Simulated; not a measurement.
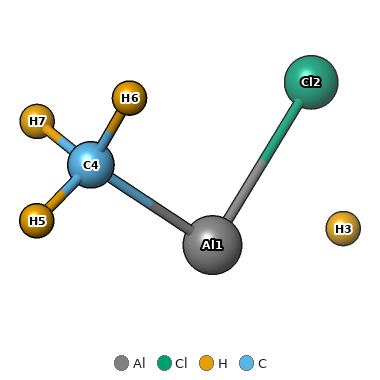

The system is the reacting system CH4AlCl (fragments CH₄AlCl where the first distance is long, CH₃Al + ClH where the second is long); the picture shows the reference structure. First axis: distance Cl2–H3 (bond that forms). Second axis: distance Al1–H3 (bond that breaks). Relaxed at each point: all other coordinates. The grid has 13 × 13 points. Points are written as (first, second). Energies are in kcal/mol, from a guessed transition structure relaxed with its forming and breaking bonds held. Energies and slopes of some neighbouring points disagree (a jump in structure or state, or too coarse a mesh). The reference is spin-restricted, so regions where a bond is pulled apart into radicals lie too high. Method: RKS SPW92 (LDA)/def2-SVP.

Its coordinates:

```csv
atom,x (Å),y (Å),z (Å)
Al,-0.7103,-0.6122,-0.5906
Cl,1.6204,-1.7623,-0.7759
H,0.0664,-2.2236,-1.4760
C,-0.3235,0.9291,0.5419
H,-1.2067,1.5730,0.7359
H,0.0813,0.5613,1.5113
H,0.4723,1.5348,0.0536
```

Range: distance Cl2–H3 (bond that forms) from 1.197 to 2.397 Å; distance Al1–H3 (bond that breaks) from 1.368 to 3.168 Å.

> What will the energy surface look like?

The lowest grid point is at (2.397 Å, 1.560 Å), −50 kcal/mol from a guessed transition structure relaxed with its forming and breaking bonds held. It lies at the edge of the scanned range, so the true minimum may lie outside. Some other grid points that lie below all their computed neighbours, which need not make them true minima: (2.035 Å, 2.982 Å) (70 kcal/mol higher). The highest grid point, (1.197 Å, 1.368 Å), lies 98 kcal/mol above the lowest.

```tsv
second ↓, first →	1.197	1.251	1.325	1.409	1.501	1.599	1.702	1.809	1.920	2.035	2.152	2.273	2.397
3.168	2	−2	−3	0	6	14	23	31	37	20	20	21	20
2.982	2	−2	−3	0	6	13	21	28	34	19	20	20	20
2.801	2	−2	−3	−1	5	12	19	25	30	31	29	26	23
2.624	2	−2	−3	−1	3	9	16	21	24	24	22	18	14
2.452	3	−2	−4	−2	1	7	12	16	18	16	13	8	4
2.286	3	−2	−4	−4	−1	4	8	10	10	7	3	−2	−7
2.125	4	−1	−4	−5	−3	0	3	3	1	−3	−8	−13	−19
1.971	6	0	−4	−5	−4	−3	−2	−4	−7	−12	−18	−24	−30
1.824	9	3	−2	−5	−5	−5	−7	−10	−15	−21	−28	−34	−40
1.686	15	8	2	−2	−4	−6	−10	−15	−21	−28	−35	−41	−47
1.560	24	16	8	3	−1	−5	−10	−16	−23	−31	−38	−44	−50
1.449	35	27	18	12	6	1	−6	−13	−21	−29	−36	−43	−49
1.368	47	38	29	22	15	9	1	−7	−16	−24	−31	−38	−44
```

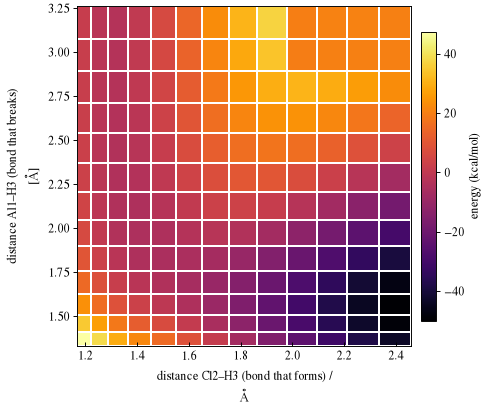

In the figure: one coloured cell a grid point.

Time for the 169 points that were run: 10 min on 1 thread of Arm Neoverse V2 (shared host).
